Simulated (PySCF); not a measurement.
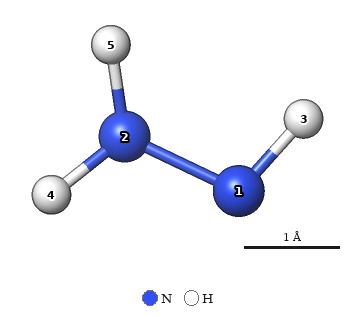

Figure 1. The structure (ball-and-stick view, seen on its broad side; atoms are numbered from 1 in the order of the input). Bond lengths as drawn: H–N 1.01 to 1.02 Å and N–N 1.34 Å.

## Excited-state calculation of N$_{2}$H$_{3}$

N$_{2}$H$_{3}$ (hydrazinyl radical), multiplicity 2, computed with TDDFT (PBE0)/def2-SVP, UKS (PySCF 2.14.0).

The geometry comes from this level: PBE0-D4/def2-TZVP.

### Input file (calc.py)
```python
from pyscf import gto, dft, tdscf

mol = gto.M(
    atom=[
    ('N', (-0.187600, -0.818050, 0.454040)),
    ('N', (-0.128660, 0.235610, -0.368450)),
    ('H', (0.759840, -0.951450, 0.811270)),
    ('H', (-1.030950, 0.592300, -0.640030)),
    ('H', (0.587360, 0.941580, -0.256830)),
],
    basis='def2-svp',
    spin=1,
    max_memory=1860,
    charge=0,
    verbose=3,
)

ks = dft.UKS(mol)
ks.xc = 'pbe0'
ks.grids.level = 4
ks.conv_tol = 1e-10
ks.kernel()
if not ks.converged:
    ks = ks.newton().run(ks.mo_coeff, ks.mo_occ)

energy = ks.e_tot
print('E(%s) = %.9f' % ('PBE0', energy))

td = tdscf.TDDFT(ks)
td.nstates = 3
td.kernel()
td.analyze()
roots = td.e * 27.211386
osc = td.oscillator_strength()
print('state   eV      nm      f')
for i, (w, f) in enumerate(zip(roots, osc), 1):
    print('%3d %9.4f %8.1f %9.5f' % (i, w, 1239.842 / w, f))
```

Machine: 1 thread of Arm Neoverse V1, 24 GiB of memory available, shared host.

Run as:
```bash
OMP_NUM_THREADS=1 python calc.py
```

### The program's output
```
WARN: HOMO -0.156158962059497 >= LUMO -0.156158962059499

converged SCF energy = -111.016868649602  <S^2> = 0.75339742  2S+1 = 2.0033945
E(PBE0) = -111.016868650
Excitation energies (eV)
[4.11285775 4.84868121 5.95790618]

** Excitation energies and oscillator strengths **
state   eV      nm      f
  1    4.1129    301.5   0.00447
  2    4.8487    255.7   0.00207
  3    5.9579    208.1   0.00249
```

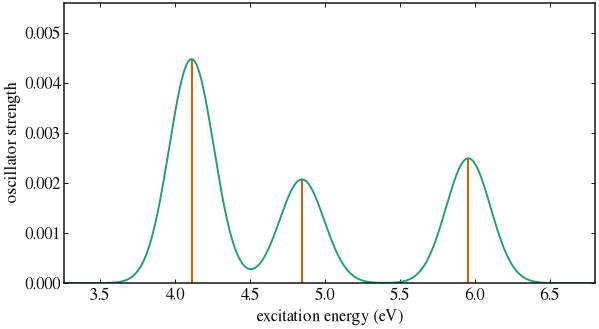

Figure 2. Computed excitations as sticks (degenerate states added up, dark ones marked on the axis), with a Gaussian envelope of 0.35 eV full width at half maximum, scaled to the tallest. Of the 3 states the lowest lies at 4.11 eV (f = 0.004); the strongest line is at 4.11 eV, or 301 nm (f = 0.004).

### Summary

```csv
quantity,value
outcome,converged
total energy,−111.016869 hartree
basis functions,43
⟨S²⟩,0.753
dipole moment,2.65 D
lowest excitation,4.11 eV
wall time,82 s
peak memory,0.39 GiB
```
